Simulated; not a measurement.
## Geometry relaxation of As (part 1 of 2)

The run: geometry relaxation of As (I4₁/amd, 2 atoms in the cell). Method and program: DFT, PBE, PAW with the program's default frozen-core files, scalar-relativistic, no spin polarisation.

Its volume is 0.80 times that of the source entry. It belongs to a series of runs on one base structure; here: shape and atoms relaxed at 0.8 of the volume. Figures and captions count atoms from 1; the log counts them from 0 in places.

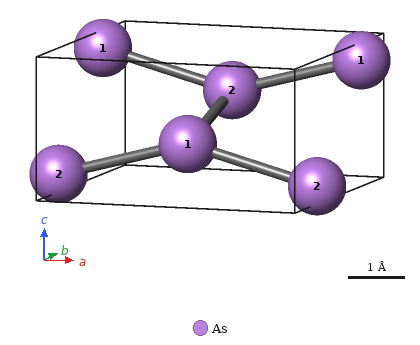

The starting structure (ball-and-stick view of the cell 2 times as large as that of the calculation, set on its symmetry axes, seen slightly off an axis; atoms are numbered from 1 in the order of the input).

### Input
```yaml
crystal:
  lattice:
    - [-2.4805112084, 2.4805112084, 1.3193777415]
    - [2.4805112084, -2.4805112084, 1.3193777415]
    - [2.4805112084, 2.4805112084, -1.3193777415]
  atoms:
    - { symbol: As, position: [-0.375, -0.125, -0.25] }
    - { symbol: As, position: [0.375, 0.125, 0.25] }
kpoints:
  mp_grid: { grid: [17, 17, 17] }
scf:
  occupations: { method: fermi_dirac, width: 0.1 }
hamiltonian:
  xc: pbe
  pseudopotentials: { kind: paw }
output:
  forces: true
  stress: true
  write_density: true
  write_potential: true
  elf: true
  volumetric_format: npy
relax:
  f_tol: 0.005
  max_steps: 30
  cell: { stress_tol: 0.11, fix: [volume] }
```

Machine: 1 thread of Intel Xeon (Sapphire Rapids), 64 GiB of memory available, shared host.

Run as:
```bash
dft run input.yaml --threads 1 --pin off --max-ram 2048MiB --backend cpu --events-out ev --progress --plain --runs-dir out
```

### Output
```
Engine: dft, x86_64-unknown-linux-gnu
Pseudopotentials: kind: paw
Pseudopotential: As, paw, valence charge 15, recommended cutoff 420 eV (normal), As.paw
Functional definition: PBE
  parameter kappa = 0.804
  parameter beta = 0.06672455060314922
  exchange = pbe_x(kappa = kappa, mu = beta*pi^2/3)
  correlation = pbe_c(beta = beta)
Crystal: 2 atoms, lattice volume = 32.472 Å³
Basis set: ecut = 420 eV, 657 PW (Γ), exchange–correlation on 54×54×54 points (8 copies of the dense FFT grid, shifted against one another)
Bands: 19, of which v1, the nominal top of the filled ones, is band 15 counted from 1 (14 counted from 0)
Symmetry: 16 space group operations
Space group: I41/amd (ITA 141), of the structure as read, at distance tolerance 3.2e-5 Å
k-points: 405 of 4913
Non-local potential: As, projectors of the file, l = 0: 2, l = 1: 2, l = 2: 3, l = 3: 1
PAW form: soft (Blöchl's): semilocal exchange-correlation on the pseudo side does not see the compensation charge
PAW one-centre angular grid: As, 590 points (default); XC on 64 Gauss nodes
Initial density: superposition of atomic densities (neutral atoms: chi_scale 0, normalization atom), corrected by the library's trained network
Initial wavefunctions: pseudopotential atomic-orbital guess
Functional: x = pbe(κ = 0.804, μ = 0.2195149727645171), c = pbe(β = 0.06672455060314922)
SCF iter   1: F=—  HF=-9711.234347 eV  |F-HF|=—  |Δ(HF+E_count)|=         —  Δρ=2.54e-3  dr2=1.60e-3  ethr=1.77e-3  ⟨swp⟩=5.0  Hψ=34151  notcnv=0
preconditioner: auto → none  [metal: Δε(μ)=0.005 eV  Ē_g=11.512 eV  σ=0.100 eV  W_gap=0.01  n_scr=8 (ndim 8)  ℏωp=20.6 eV  f_vac=0.000  D(μ)=0.76/eV (n_scr^D=4)  sad-step TF]
SCF iter   2: F=—  HF=-9711.234038 eV  |F-HF|=—  |Δ(HF+E_count)|=   3.09e-4  Δρ=1.62e-3  dr2=6.53e-4  ethr=5.33e-6  ⟨swp⟩=2.8  Hψ=17234  notcnv=0
SCF iter   3: F=—  HF=-9711.233998 eV  |F-HF|=—  |Δ(HF+E_count)|=   3.97e-5  Δρ=3.37e-4  dr2=3.76e-5  ethr=2.18e-6  ⟨swp⟩=2.3  Hψ=13908  notcnv=0
SCF iter   4: F=—  HF=-9711.233965 eV  |F-HF|=—  |Δ(HF+E_count)|=   3.27e-5  Δρ=1.09e-4  dr2=1.69e-6  ethr=1.25e-7  ⟨swp⟩=2.0  Hψ=13766  notcnv=0
SCF iter   5: F=—  HF=-9711.233963 eV  |F-HF|=—  |Δ(HF+E_count)|=   2.00e-6  Δρ=2.09e-5  dr2=1.01e-7  ethr=5.64e-9  ⟨swp⟩=2.0  Hψ=13851  notcnv=0
SCF iter   6: F=-9711.233963 eV  HF=-9711.233963 eV  |F-HF|=7.46e-8  |Δ(HF+E_count)|=   2.65e-7  Δρ=8.75e-6  dr2=1.56e-8  ethr=3.33e-10  ⟨swp⟩=7.0  Hψ=45347  notcnv=0
SCF 1 converged in 6 iterations: F = -9711.233963 eV  dr2 = 1.56e-8
  greatest PAW one-centre occupation: 0.999 electrons in one spin orbital (limit 2), on the As atom at site 1 (counted from 0), in its partial waves of l = 2
relax step   1: F+E_penalty+E_count = -9711.23396314 eV  Δ(F+E_penalty+E_count) = +0.000e0 eV  max|allowed force component| = 3.469e-18 eV/Å  Δτ_max = 0.0000 Å  P = +28.103 GPa  Ω = 32.472 Å³  fix = [volume]  reactions: volume +28.103 GPa  (6 SCF iters, dr2 threshold 1.00e-7 eV, accepted)
Initial density: handed on by an earlier stage of this run
Initial wavefunctions: those handed on with the density
iter 1 solved again at ethr=2.99e-8 eV; its pass at ethr=3.10e-3 eV (dr2=8.96e-6 eV) is discarded
SCF iter   1: F=—  HF=-9711.235110 eV  |F-HF|=—  |Δ(HF+E_count)|=         —  Δρ=2.82e-4  dr2=1.95e-5  ethr=2.99e-8  ⟨swp⟩=3.3  Hψ=45818  notcnv=0
eigensolver tolerance schedule calibrated: the retry pair's looser diagonalisation under-reported the residual by θ = 0.54 (0.11/decade); ethr = c·dr2/N_el runs at the constant in force after the calibration composes with the one it found (an armed cap, an earlier calibration), c = 8.6e-2
preconditioner: auto → none  [metal: Δε(μ)=0.003 eV  Ē_g=11.514 eV  σ=0.100 eV  W_gap=0.01  n_scr=8 (ndim 8)  ℏωp=20.6 eV  f_vac=0.000  D(μ)=0.76/eV (n_scr^D=4)]
SCF iter   2: F=—  HF=-9711.235107 eV  |F-HF|=—  |Δ(HF+E_count)|=   2.23e-6  Δρ=1.23e-4  dr2=2.99e-6  ethr=2.99e-8  ⟨swp⟩=2.0  Hψ=9653  notcnv=0
iter 3 did not close the SCF: its close was put off for the readings that it lacked (scf_convergence_deferred on its scf_iter line)
SCF iter   3: F=-9711.235108 eV  HF=-9711.235108 eV  |F-HF|=1.08e-8  |Δ(HF+E_count)|=   4.24e-7  Δρ=1.67e-5  dr2=3.69e-8  ethr=8.61e-9  ⟨swp⟩=2.0  Hψ=9632  notcnv=0
iter 4 did not close the SCF: its close was put off for the readings that it lacked (scf_convergence_deferred on its scf_iter line)
SCF iter   4: F=-9711.235108 eV  HF=-9711.235108 eV  |F-HF|=1.98e-9  |Δ(HF+E_count)|=   2.29e-8  Δρ=4.17e-6  dr2=2.53e-9  ethr=1.06e-10  ⟨swp⟩=2.0  Hψ=13813  notcnv=0
iter 5 did not close the SCF: its close was put off for the readings that it lacked (scf_convergence_deferred on its scf_iter line)
SCF iter   5: F=-9711.235108 eV  HF=-9711.235108 eV  |F-HF|=0.00e0  |Δ(HF+E_count)|=  1.09e-10  Δρ=4.05e-7  dr2=2.04e-11  ethr=7.28e-12  ⟨swp⟩=2.0  Hψ=13777  notcnv=0
SCF iter   6: F=-9711.235108 eV  HF=-9711.235108 eV  |F-HF|=5.46e-12  |Δ(HF+E_count)|=  7.28e-12  Δρ=4.09e-8  dr2=1.85e-13  ethr=1.00e-12  ⟨swp⟩=3.8  Hψ=30913  notcnv=0
SCF 2 converged in 6 iterations: F = -9711.235108 eV  dr2 = 1.85e-13
relax step   2: F+E_penalty+E_count = -9711.23510785 eV  Δ(F+E_penalty+E_count) = -1.145e-3 eV  max|allowed force component| = 1.735e-18 eV/Å  Δτ_max = 0.0000 Å  P = +28.055 GPa  Ω = 32.472 Å³  energy of the carried Pulay correction = +7.824e-7 eV  fix = [volume]  reactions: volume +28.055 GPa  (6 SCF iters, dr2 threshold 2.00e-7 eV, accepted)
iter 1 solved again at ethr=5.90e-10 eV; its pass at ethr=3.10e-3 eV (dr2=1.77e-7 eV) is discarded
SCF iter   1: F=—  HF=-9711.235126 eV  |F-HF|=—  |Δ(HF+E_count)|=         —  Δρ=3.98e-5  dr2=3.84e-7  ethr=5.90e-10  ⟨swp⟩=3.3  Hψ=45357  notcnv=0
preconditioner: auto → none  [metal: Δε(μ)=0.007 eV  Ē_g=11.513 eV  σ=0.100 eV  W_gap=0.02  n_scr=8 (ndim 8)  ℏωp=20.6 eV  f_vac=0.000  D(μ)=0.76/eV (n_scr^D=4)]
iter 2 did not close the SCF: its close was put off for the readings that it lacked (scf_convergence_deferred on its scf_iter line)
SCF iter   2: F=-9711.235126 eV  HF=-9711.235126 eV  |F-HF|=4.50e-9  |Δ(HF+E_count)|=   3.29e-8  Δρ=1.75e-5  dr2=5.97e-8  ethr=5.90e-10  ⟨swp⟩=2.0  Hψ=9552  notcnv=0
iter 3 did not close the SCF: its close was put off for the readings that it lacked (scf_convergence_deferred on its scf_iter line)
SCF iter   3: F=-9711.235126 eV  HF=-9711.235126 eV  |F-HF|=4.62e-10  |Δ(HF+E_count)|=   9.00e-9  Δρ=2.20e-6  dr2=6.33e-10  ethr=1.99e-10  ⟨swp⟩=2.0  Hψ=9447  notcnv=0
iter 4 did not close the SCF: its close was put off for the readings that it lacked (scf_convergence_deferred on its scf_iter line)
SCF iter   4: F=-9711.235126 eV  HF=-9711.235126 eV  |F-HF|=9.28e-11  |Δ(HF+E_count)|=  5.93e-10  Δρ=2.71e-7  dr2=1.59e-11  ethr=2.11e-12  ⟨swp⟩=2.0  Hψ=13818  notcnv=0
iter 5 did not close the SCF: its close was put off for the readings that it lacked (scf_convergence_deferred on its scf_iter line)
SCF iter   5: F=-9711.235126 eV  HF=-9711.235126 eV  |F-HF|=3.64e-12  |Δ(HF+E_count)|=  4.37e-11  Δρ=5.98e-8  dr2=4.48e-13  ethr=1.00e-12  ⟨swp⟩=2.1  Hψ=11561  notcnv=0
SCF iter   6: F=-9711.235126 eV  HF=-9711.235126 eV  |F-HF|=1.82e-12  |Δ(HF+E_count)|=    0.00e0  Δρ=1.01e-8  dr2=1.52e-14  ethr=1.00e-12  ⟨swp⟩=3.0  Hψ=28841  notcnv=0
SCF 3 converged in 6 iterations: F = -9711.235126 eV  dr2 = 1.52e-14
relax step   3: F+E_penalty+E_count = -9711.23512566 eV  Δ(F+E_penalty+E_count) = -1.781e-5 eV  max|allowed force component| = 8.674e-19 eV/Å  Δτ_max = 0.0000 Å  P = +28.051 GPa  Ω = 32.472 Å³  energy of the carried Pulay correction = +8.929e-7 eV  fix = [volume]  reactions: volume +28.051 GPa  (6 SCF iters, accepted)
Initial wavefunctions: pseudopotential atomic-orbital guess (no wavefunctions were taken with the density)
iter 1 solved again at ethr=2.10e-8 eV; its pass at ethr=3.10e-3 eV (dr2=6.29e-6 eV) is discarded
SCF iter   1: F=—  HF=-9711.235126 eV  |F-HF|=—  |Δ(HF+E_count)|=         —  Δρ=3.42e-6  dr2=4.62e-10  ethr=2.10e-8  ⟨swp⟩=2.9  Hψ=52208  notcnv=0
eigensolver tolerance schedule: the retry pair's looser diagonalisation over-reported the residual by 13610.15 of it (diagonalisation noise at 0.10 of the residual, at the tolerance the schedule requests for it); recorded, not acted on — ethr = c·dr2/N_el stays at c = 1.0e-1
SCF iter   2: F=—  HF=-9711.235126 eV  |F-HF|=—  |Δ(HF+E_count)|=   4.87e-8  Δρ=1.65e-6  dr2=9.63e-11  ethr=1.54e-12  ⟨swp⟩=2.1  Hψ=13946  notcnv=0
iter 3 did not close the SCF: its close was put off for the readings that it lacked (scf_convergence_deferred on its scf_iter line)
SCF iter   3: F=-9711.235126 eV  HF=-9711.235126 eV  |F-HF|=1.82e-12  |Δ(HF+E_count)|=  6.26e-10  Δρ=1.41e-7  dr2=9.62e-13  ethr=1.00e-12  ⟨swp⟩=2.5  Hψ=13585  notcnv=0
iter 4 did not close the SCF: its close was put off for the readings that it lacked (scf_convergence_deferred on its scf_iter line)
SCF iter   4: F=-9711.235126 eV  HF=-9711.235126 eV  |F-HF|=0.00e0  |Δ(HF+E_count)|=  3.64e-12  Δρ=5.47e-8  dr2=1.76e-13  ethr=1.00e-12  ⟨swp⟩=1.0  Hψ=7695  notcnv=0
iter 5 did not close the SCF: its close was put off for the readings that it lacked (scf_convergence_deferred on its scf_iter line)
SCF iter   5: F=-9711.235126 eV  HF=-9711.235126 eV  |F-HF|=1.82e-12  |Δ(HF+E_count)|=  3.64e-12  Δρ=1.11e-8  dr2=6.35e-15  ethr=1.00e-12  ⟨swp⟩=1.0  Hψ=7695  notcnv=0
iter 6 did not close the SCF: its close was put off for the readings that it lacked (scf_convergence_deferred on its scf_iter line)
SCF iter   6: F=-9711.235126 eV  HF=-9711.235126 eV  |F-HF|=3.64e-12  |Δ(HF+E_count)|=  3.64e-12  Δρ=1.31e-9  dr2=1.49e-16  ethr=1.00e-12  ⟨swp⟩=1.0  Hψ=7695  notcnv=0
SCF iter   7: F=-9711.235126 eV  HF=-9711.235126 eV  |F-HF|=1.82e-12  |Δ(HF+E_count)|=  3.64e-12  Δρ=1.67e-10  dr2=4.37e-18  ethr=1.00e-12  ⟨swp⟩=2.0  Hψ=20491  notcnv=0
SCF 4 converged in 7 iterations: F = -9711.235126 eV  dr2 = 4.37e-18
relax step   4: F+E_penalty+E_count = -9711.23512576 eV  Δ(F+E_penalty+E_count) = -9.446e-8 eV  max|allowed force component| = 1.735e-18 eV/Å  Δτ_max = 0.0000 Å  P = +28.051 GPa  Ω = 32.472 Å³  fix = [volume]  reactions: volume +28.051 GPa  stress off target by 8.29e-5 GPa on what of the cell is left free  SCF on the basis re-selected at this cell (its energy is not comparable with the rows above)  (7 SCF iters)
```

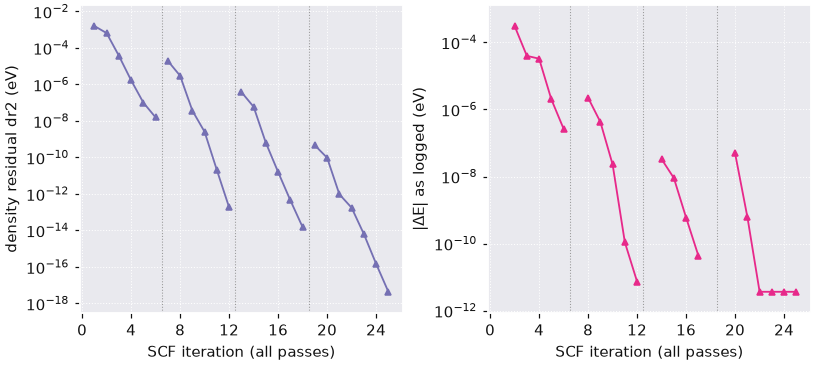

Convergence of the self-consistent field: density residual dr2 and size of the energy change against the SCF iteration. The dotted lines part the SCF passes of the relaxation: geometry steps, rejected trials and re-solves on a re-selected basis. The passes take 6, 6, 6 and 7 iterations.

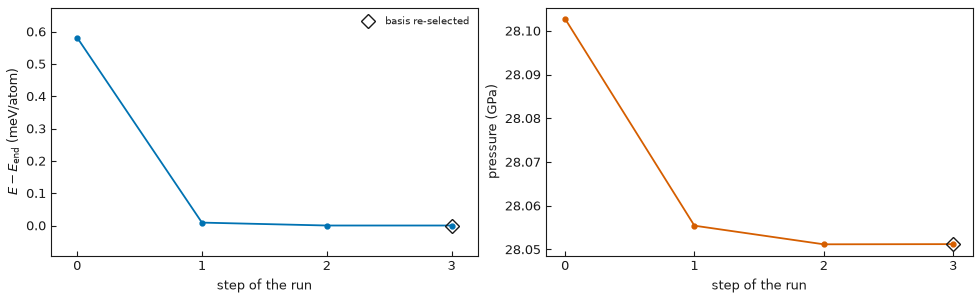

Progress of the relaxation, step by step (the first geometry is step 0 here and step 1 in the log).

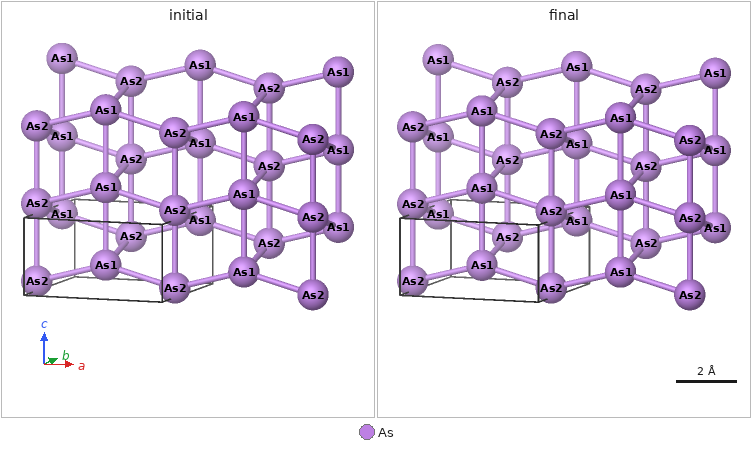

Before (left) and after (right) the relaxation, at one scale (ball-and-stick view of the cell 2 times as large as that of the calculation, set on its symmetry axes, repeated 2 × 1 × 3, seen slightly off an axis). The atoms keep their places relative to the cell (all moves are under 0.005 Å). The drawn cell changes at constant volume: a = b 4.961 → 4.976 Å (+0.3 %), c 2.639 → 2.623 Å (−0.6 %). Among the contacts that change: As1–As1 2.639 → 2.623 Å, As1–As2 2.567 → 2.573 Å. The space group stays I4_1/amd (No. 141). After 2 geometry steps the energy has fallen by 0.6 meV per atom. All forces vanish by symmetry, so only the cell relaxes. Pressure: 28.10 GPa at the start and 28.05 GPa at the end. A last SCF at the same geometry on a re-selected plane-wave basis shifts the energy by next to nothing (0.0 meV per atom). (Atoms are counted from 1 in the order of the input.)

The run behind this (2 atoms in its input) took 32 s of wall time on one thread of Intel Xeon Platinum 8488C (Sapphire Rapids). The machine was shared, and the program was a development build.
